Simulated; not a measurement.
**TaHOF$_{5}$: geometry relaxation**

TaHOF$_{5}$, multiplicity 2, computed with UKS PBE/def2-SVP.

The input holds or restrains some coordinates. It belongs to a series of runs on one base structure; here: pulled along the bonds that form and break, towards end B. Figures and captions count atoms from 1; the log counts them from 0 in places.

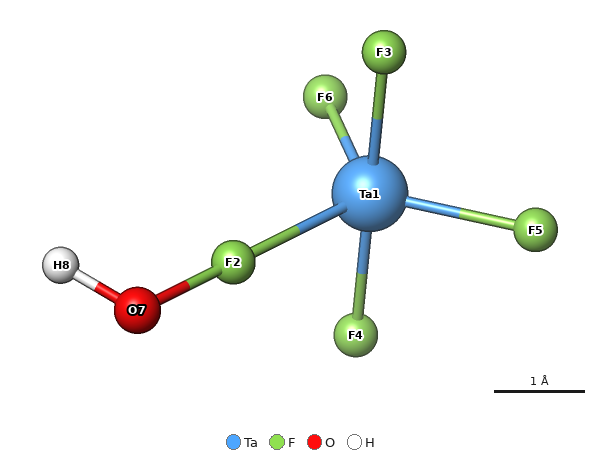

**Figure 1.** The input geometry (ball-and-stick view, seen at a tilt; atoms are numbered from 1 in the order of the input). Sticks mark near contacts. Bond lengths as drawn: F–O 1.53 Å, F–Ta 1.93 to 2.18 Å and H–O 1.01 Å.

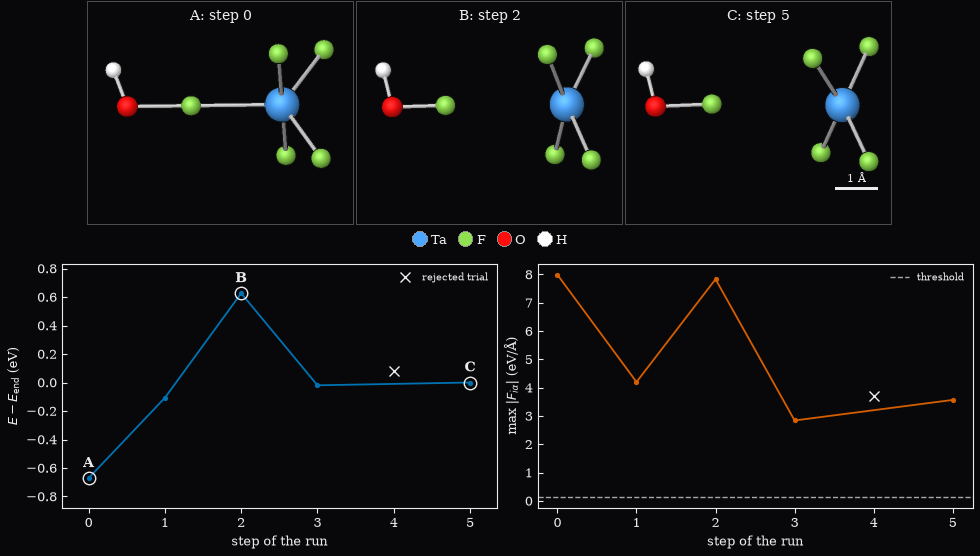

**Figure 2.** Frames of the restrained relaxation (ball-and-stick view, seen at a tilt) above the curves, on which the letters mark them (the first geometry is step 0 here and step 1 in the log).

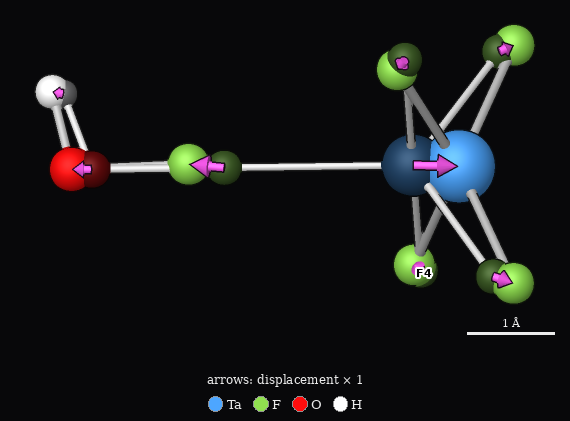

**Figure 3.** Start (faint) and end (solid) with the displacements as pink arrows, at true length (ball-and-stick view, seen at a tilt). The two geometries are laid on each other by the best rigid fit. The atom that moves furthest after the best rigid fit is Ta1 (0.53 Å). Largest moves by element: Ta 0.53 Å, F 0.42 Å, O 0.23 Å, H 0.13 Å. Among the contacts that change: Ta1–F2 2.180 → 3.129 Å, F2–O7 1.530 → 1.351 Å, Ta1–F4 1.930 → 1.884 Å, Ta1–F3 1.930 → 1.886 Å. Bonds break: Ta1–F2 (2.18 → 3.13 Å). Among the angles that change: F3–Ta1–F4 180.0° → 142.0°, F5–Ta1–F6 120.0° → 140.6°, F2–O7–H8 109.5° → 100.8°. Over 5 geometry steps the energy rises by 0.671 eV. Largest force component: 8 eV/Å at the start, 3.6 eV/Å at the end. The line search rejected the trial step at point 4 (counted from 0) and went back. (Atoms are counted from 1 in the order of the input.)

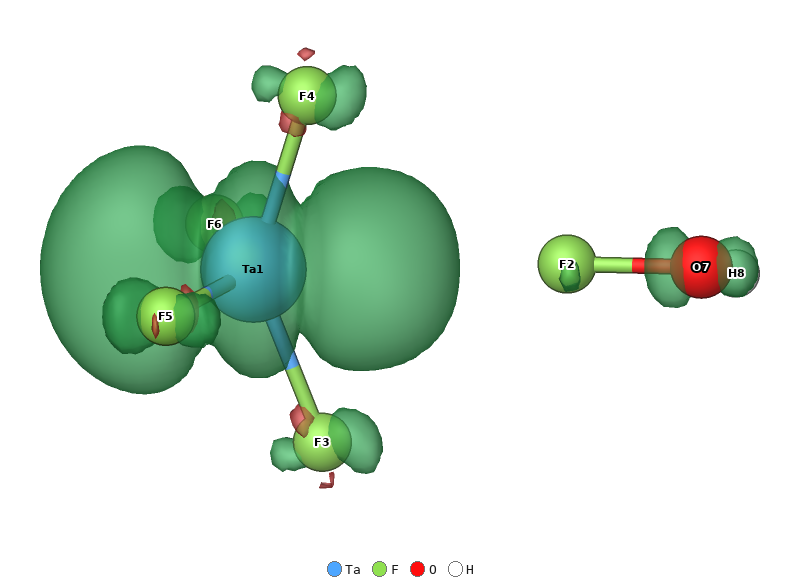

**Figure 4.** Isosurfaces of the spin density at +0.015 (green) and −0.015 e/Å³ (red), seen from the side. The unpaired spin (1 electron) lies mostly on Ta1 (about 0.9), in electrons by Hirshfeld's partition.

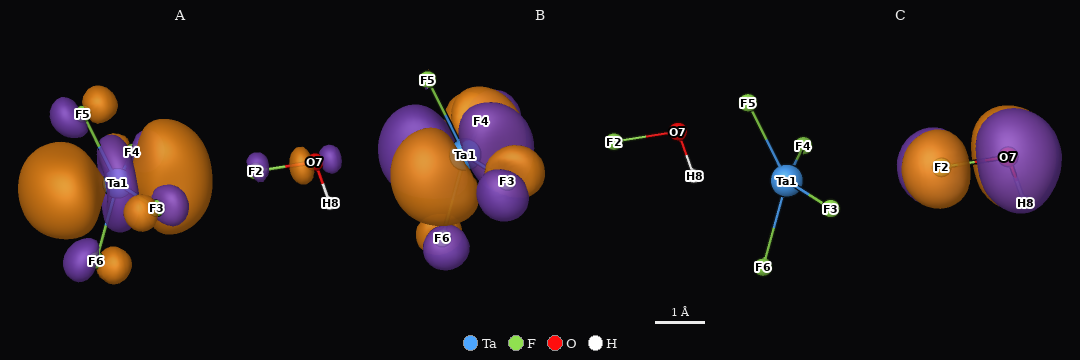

**Figure 5.** Three frontier orbitals at ±0.1 Å⁻³ᐟ² (orange and purple are the two phases). C is the HOMO−1 (α) (−6.72 eV). It lies mainly on O7 (65 %) and F2 (30 %); π-antibonding (π*) across O7–F2. A is the HOMO (α) (−5.09 eV). By Hirshfeld shares it lies mainly on Ta1 (80 %). B is the LUMO (α) (−2.75 eV). By Hirshfeld shares it lies mainly on Ta1 (75 %), F3 (10 %) and F4 (10 %). The HOMO–LUMO gap is 2.34 eV between the orbital energies.

The input and output of the run follow.

## Input file
```yaml
crystal:
  periodic: [false, false, false]
  atoms:
    - { symbol: Ta, position_ang: [0.0, 0.0, 0.0] }
    - { symbol: F, position_ang: [2.18, 0.0, 0.0] }
    - { symbol: F, position_ang: [0.0, 0.0, 1.93] }
    - { symbol: F, position_ang: [0.0, 0.0, -1.93] }
    - { symbol: F, position_ang: [-0.965, 1.6714, 0.0] }
    - { symbol: F, position_ang: [-0.965, -1.6714, 0.0] }
    - { symbol: O, position_ang: [3.71, 0.0, 0.0] }
    - { symbol: H, position_ang: [4.0471, -0.9152, 0.2625] }
magnetization:
  spin_polarized: true
  initial_magnetization: 1
basis:
  gaussian: { orbitals: def2-SVP }
hamiltonian:
  xc: pbe
relax:
  f_tol: 0.15
  max_steps: 25
  restrain:
    - { distance: [1, 6], at: 1.23, k: 30.0 }
    - { distance: [0, 1], at: 3.13, k: 30.0 }
output:
  orbitals: {}
```

Launch command:
```bash
dft run input.yaml --threads 4 --pin off --max-ram 5120MiB --backend cpu --events-out ev --progress --plain --runs-dir out
```

## The program's output
```
The last accepted step is kept in [file] (removed where the run ends without a failure and the disk answers)
Engine: dft, x86_64-unknown-linux-gnu
Functional definition: PBE
  parameter kappa = 0.804
  parameter beta = 0.06672455060314922
  exchange = pbe_x(kappa = kappa, mu = beta*pi^2/3)
  correlation = pbe_c(beta = beta)
1245 factors; their error is unknown
mean field evaluation 1: about -17162.8120 eV, gradient 6.2e1 eV
mean field evaluation 2: about -16769.5928 eV, gradient 2.4e2 eV
mean field evaluation 4: about -17158.6837 eV, gradient 6.5e1 eV
mean field evaluation 8: about -17177.1957 eV, gradient 1.7e0 eV
mean field evaluation 16: about -17177.1361 eV, gradient 1.4e-2 eV
mean field evaluation 32: about -17176.9863 eV, gradient 5.3e0 eV
mean field -17177.13606151 eV, -631.2481071796 hartree, gradient 1.3e-5 eV, S^2 0.754249; 3 other end points of the search recorded, 0 dependent functions left out
the calculation of the forces begins
reference -17177.13612870 eV, -631.2481096488 hartree; 34, 33 occupied and 87, 88 virtual orbitals, 1245 factors
relax step   1: F+E_penalty+E_count = -17177.13606151 eV  Δ(F+E_penalty+E_count) = +0.000e0 eV  max|allowed force component| = 7.990e0 eV/Å  E_restraint = 14.88750000 eV  max|allowed force component, restraints' pulls added| = 2.951e1 eV/Å  Δτ_max = 0.0000 Å  (85 SCF iters, accepted)
  distance F 1 - O 6 = 1.5300 Å
  distance Ta 0 - F 1 = 2.1800 Å
these checks for a lower state are left out or cut short: starts, cluster_reference, orbital_swaps, neighbouring_geometries, increment
1245 factors; their error is unknown
mean field -17176.57226099 eV, -631.2273878926 hartree, gradient 1.3e-5 eV, S^2 0.753367; 0 other end points of the search recorded, 0 dependent functions left out
the calculation of the forces begins
reference -17176.57232670 eV, -631.2273903073 hartree; 34, 33 occupied and 87, 88 virtual orbitals, 1245 factors
relax step   2: F+E_penalty+E_count = -17176.57226099 eV  Δ(F+E_penalty+E_count) = +5.638e-1 eV  max|allowed force component| = 4.200e0 eV/Å  E_restraint = 6.06381864 eV  max|allowed force component, restraints' pulls added| = 2.020e1 eV/Å  Δτ_max = 0.1950 Å  (46 SCF iters, accepted)
  distance F 1 - O 6 = 1.4400 Å
  distance Ta 0 - F 1 = 2.5299 Å
these checks for a lower state are left out or cut short: starts, cluster_reference, orbital_swaps, neighbouring_geometries, increment
1245 factors; their error is unknown
mean field -17175.83851373 eV, -631.2004231782 hartree, gradient 1.4e-5 eV, S^2 0.751839; 0 other end points of the search recorded, 0 dependent functions left out
the calculation of the forces begins
reference -17175.83857858 eV, -631.2004255613 hartree; 34, 33 occupied and 87, 88 virtual orbitals, 1245 factors
relax step   3: F+E_penalty+E_count = -17175.83851373 eV  Δ(F+E_penalty+E_count) = +7.337e-1 eV  max|allowed force component| = 7.834e0 eV/Å  E_restraint = 0.80008715 eV  max|allowed force component, restraints' pulls added| = 6.265e0 eV/Å  Δτ_max = 0.1949 Å  (44 SCF iters, accepted)
  distance F 1 - O 6 = 1.2781 Å
  distance Ta 0 - F 1 = 2.9041 Å
these checks for a lower state are left out or cut short: starts, cluster_reference, orbital_swaps, neighbouring_geometries, increment
1245 factors; their error is unknown
mean field evaluation 64: about -17176.4845 eV, gradient 1.1e-5 eV
mean field -17176.48454581 eV, -631.2241644191 hartree, gradient 1.1e-5 eV, S^2 0.751679; 0 other end points of the search recorded, 0 dependent functions left out
the calculation of the forces begins
reference -17176.48461059 eV, -631.2241667999 hartree; 34, 33 occupied and 87, 88 virtual orbitals, 1245 factors
relax step   4: F+E_penalty+E_count = -17176.48454581 eV  Δ(F+E_penalty+E_count) = -6.460e-1 eV  max|allowed force component| = 2.841e0 eV/Å  E_restraint = 0.29172120 eV  max|allowed force component, restraints' pulls added| = 1.293e0 eV/Å  Δτ_max = 0.1962 Å  (38 SCF iters, accepted)
  distance F 1 - O 6 = 1.3680 Å
  distance Ta 0 - F 1 = 3.1503 Å
these checks for a lower state are left out or cut short: starts, cluster_reference, orbital_swaps, neighbouring_geometries, increment
1245 factors; their error is unknown
mean field -17176.38535884 eV, -631.2205193651 hartree, gradient 1.5e-5 eV, S^2 0.751320; 0 other end points of the search recorded, 0 dependent functions left out
the calculation of the forces begins
reference -17176.38542318 eV, -631.2205217298 hartree; 34, 33 occupied and 87, 88 virtual orbitals, 1245 factors
relax step   5: F+E_penalty+E_count = -17176.38535884 eV  Δ(F+E_penalty+E_count) = +9.919e-2 eV  max|allowed force component| = 3.722e0 eV/Å  E_restraint = 0.21311710 eV  max|allowed force component, restraints' pulls added| = 3.588e-1 eV/Å  Δτ_max = 0.2000 Å  (38 SCF iters, rejected (line search))
  distance F 1 - O 6 = 1.3492 Å
  distance Ta 0 - F 1 = 3.1290 Å
these checks for a lower state are left out or cut short: starts, cluster_reference, orbital_swaps, neighbouring_geometries, increment
1245 factors; their error is unknown
mean field -17176.46492127 eV, -631.2234432305 hartree, gradient 1.3e-5 eV, S^2 0.751546; 0 other end points of the search recorded, 0 dependent functions left out
the calculation of the forces begins
reference -17176.46498583 eV, -631.2234456031 hartree; 34, 33 occupied and 87, 88 virtual orbitals, 1245 factors
relax step   6: F+E_penalty+E_count = -17176.46492127 eV  Δ(F+E_penalty+E_count) = +1.962e-2 eV  max|allowed force component| = 3.567e0 eV/Å  E_restraint = 0.22105948 eV  max|allowed force component, restraints' pulls added| = 1.405e-1 eV/Å  Δτ_max = 0.0729 Å  (40 SCF iters, accepted)
  distance F 1 - O 6 = 1.3514 Å
  distance Ta 0 - F 1 = 3.1288 Å
1245 factors; their error is unknown
mean field evaluation 96: about -17176.4649 eV, gradient 6.6e-2 eV
mean field -17176.46492127 eV, -631.2234432305 hartree, gradient 1.5e-5 eV, S^2 0.751546; 1 other end points of the search recorded, 0 dependent functions left out
the calculation of the forces begins
reference -17176.46498583 eV, -631.2234456031 hartree; 34, 33 occupied and 87, 88 virtual orbitals, 1245 factors
Total energy: -17176.46498583 eV, -631.2234456031 hartree
Atom 0 at    -0.532463     0.021771    -0.004326 Å, force     0.175597     0.015849     0.023318 eV/Å
Atom 1 at     2.594777    -0.076213    -0.023035 Å, force    -3.567252    -0.179602    -0.051768 eV/Å
Atom 2 at     0.094998     0.016989     1.774489 Å, force    -0.036641     0.003557    -0.082351 eV/Å
Atom 3 at     0.067482     0.027589    -1.790219 Å, force    -0.030954     0.002988     0.057891 eV/Å
Atom 4 at    -1.202927     1.781171     0.007595 Å, force    -0.016554    -0.007257     0.001539 eV/Å
Atom 5 at    -1.130694    -1.764002    -0.000638 Å, force    -0.021930    -0.013474    -0.001884 eV/Å
Atom 6 at     3.944267    -0.007230    -0.003611 Å, force     3.496622     0.154870     0.054431 eV/Å
Atom 7 at     4.171659    -0.915275     0.302245 Å, force     0.001112     0.023068    -0.001176 eV/Å
Dipole moment:     0.278891    -0.318733     0.107951 e Å
```

## Trajectory as extended XYZ (Å, eV, eV/Å), 6 frames, from step=1 to step=6
```
8
Properties=species:S:1:pos:R:3:forces:R:3 step=1 energy=-17177.13606
Ta    0.0000    0.0000    0.0000   -0.5446   0.1294  -0.0457
F     2.1800    0.0000    0.0000   -7.9905  -0.4859   0.1282
F     0.0000    0.0000    1.9300    0.2347  -0.0231  -1.0986
F     0.0000    0.0000   -1.9300    0.2246  -0.0104   1.1285
F    -0.9650    1.6714    0.0000    1.0017  -1.4658  -0.0038
F    -0.9650   -1.6714    0.0000    1.0153   1.4202   0.0087
O     3.7100    0.0000    0.0000    6.9690  -0.1860   0.0570
H     4.0471   -0.9152    0.2625   -0.9102   0.6217  -0.1744
8
Properties=species:S:1:pos:R:3:forces:R:3 step=2 energy=-17176.57226
Ta   -0.1950    0.0012   -0.0003    0.6882   0.0447  -0.0256
F     2.3349   -0.0035    0.0008   -4.1020  -0.4729   0.1302
F    -0.0031   -0.0003    1.9170    0.2046  -0.0176  -0.9426
F    -0.0033   -0.0001   -1.9169    0.1974  -0.0109   0.9555
F    -0.9730    1.6786   -0.0001   -0.2549   0.7332   0.0013
F    -0.9724   -1.6786    0.0001   -0.2273  -0.7226   0.0044
O     3.7749    0.0049   -0.0014    4.2004   0.1592  -0.0493
H     4.0441   -0.9174    0.2632   -0.7064   0.2869  -0.0739
8
Properties=species:S:1:pos:R:3:forces:R:3 step=3 energy=-17175.83851
Ta   -0.3746    0.0023   -0.0008    1.1709  -0.0244  -0.0076
F     2.5295   -0.0143    0.0039   -7.8341  -0.0042  -0.0001
F     0.0017   -0.0006    1.8978    0.0211  -0.0132  -1.1656
F     0.0014   -0.0004   -1.8977    0.0167  -0.0085   1.1618
F    -0.9951    1.7225    0.0001   -0.6546   1.6695   0.0029
F    -0.9938   -1.7216    0.0001   -0.6231  -1.6138   0.0039
O     3.8073    0.0112   -0.0034    7.7063  -0.2129   0.0562
H     4.0306   -0.9142    0.2626    0.1967   0.2075  -0.0514
8
Properties=species:S:1:pos:R:3:forces:R:3 step=4 energy=-17176.48455
Ta   -0.5342    0.0180   -0.0064   -0.5372  -0.0250   0.0363
F     2.6155   -0.0318    0.0271   -2.7934  -0.1418   0.1804
F     0.0245    0.0046    1.7883    0.1321   0.0031   0.0647
F     0.0133    0.0138   -1.8020    0.1383   0.0058  -0.0980
F    -1.1665    1.8179    0.0029    0.1906  -0.7183  -0.0037
F    -1.1320   -1.7963   -0.0054    0.1839   0.7387  -0.0010
O     3.9818   -0.0222   -0.0397    2.8409   0.1998  -0.2165
H     4.2046   -0.9192    0.2977   -0.1552  -0.0624   0.0379
8
Properties=species:S:1:pos:R:3:forces:R:3 step=5 energy=-17176.38536 accepted=F
Ta   -0.5280    0.0242   -0.0048    0.0777   0.0194  -0.0106
F     2.5997   -0.0661    0.0075   -3.7221  -0.0550   0.2131
F     0.2085    0.0204    1.7200   -0.1435  -0.0064   0.3583
F     0.1911    0.0422   -1.7349   -0.1527   0.0015  -0.3535
F    -1.3384    1.7161    0.0119    0.1203   0.3471   0.0041
F    -1.2460   -1.7092   -0.0080    0.1371  -0.3588  -0.0019
O     3.9461   -0.0365   -0.0737    3.7146  -0.2514  -0.0715
H     4.1741   -0.9063    0.3445   -0.0313   0.3036  -0.1380
8
Properties=species:S:1:pos:R:3:forces:R:3 step=6 energy=-17176.46492
Ta   -0.5325    0.0218   -0.0043    0.1756   0.0158   0.0233
F     2.5948   -0.0762   -0.0230   -3.5673  -0.1796  -0.0518
F     0.0950    0.0170    1.7745   -0.0366   0.0036  -0.0824
F     0.0675    0.0276   -1.7902   -0.0310   0.0030   0.0579
F    -1.2029    1.7812    0.0076   -0.0166  -0.0073   0.0015
F    -1.1307   -1.7640   -0.0006   -0.0219  -0.0135  -0.0019
O     3.9443   -0.0072   -0.0036    3.4966   0.1549   0.0544
H     4.1717   -0.9153    0.3022    0.0011   0.0231  -0.0012
```

## Results in brief

| quantity | value |
| --- | --- |
| outcome | converged under the restraints of the input |
| total energy | −17176.4650 eV |
| mean-field energy | −17176.4650 eV |
| ⟨S²⟩ | 0.752 |
| largest force (length of the vector) at the end, held atoms and coordinates included | 3.572 eV/Å |
| hardware | 4 threads of Intel Xeon (Granite Rapids), 32 GiB of memory available, shared host |
| wall time | 9.3 s (CPU time 34 s) |
| peak memory | 0.23 GiB |
